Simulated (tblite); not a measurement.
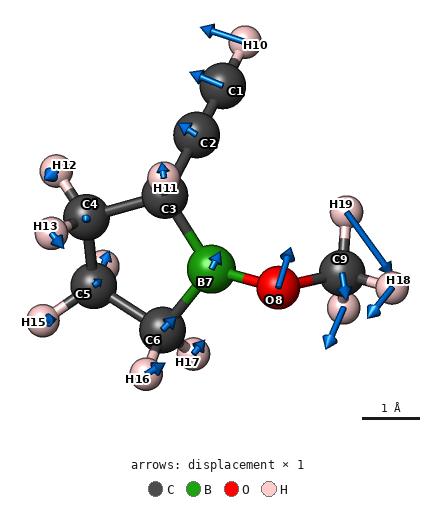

This is a relaxation of C7H11BO. The starting structure is drawn; blue arrows show the displacements, at their true length. The two geometries are superimposed by the best rigid fit.

Style: ball-and-stick. Shown face on.

The calculation used GFN2-xTB geometry optimisation, gas phase in tblite. 

> Which element moves most?

Hydrogen: up to 1.42 Å, against 0.89 Å for oxygen.

> What did the optimiser do to the structure, and how much energy did it gain?

After 113 geometry steps the energy has fallen by 1.129 eV. The atom that moves furthest after the best rigid fit is an H atom (1.42 Å). Largest moves by element: H 1.42 Å, O 0.89 Å, C 0.68 Å, B 0.38 Å. Among the contacts that change: B–O 1.478 → 1.323 Å, B–C 1.571 → 1.611 Å, C–H 1.130 → 1.092 Å, C–C 1.485 → 1.449 Å. Among the angles between lasting bonds that change: B–O–C 108.3° → 126.1°, C–B–O 123.3° → 130.9°, B–C–H 110.7° → 115.9°. Groups turn about B–O by about 85°, C–O by about 60°.

The GFN2-xTB geometry optimisation behind this (20 atoms in its input) needed 1.4 s (wall time) on one thread of Arm Neoverse N1, with a peak memory of 0.18 GiB. The host was shared with other jobs, which can slow a run.
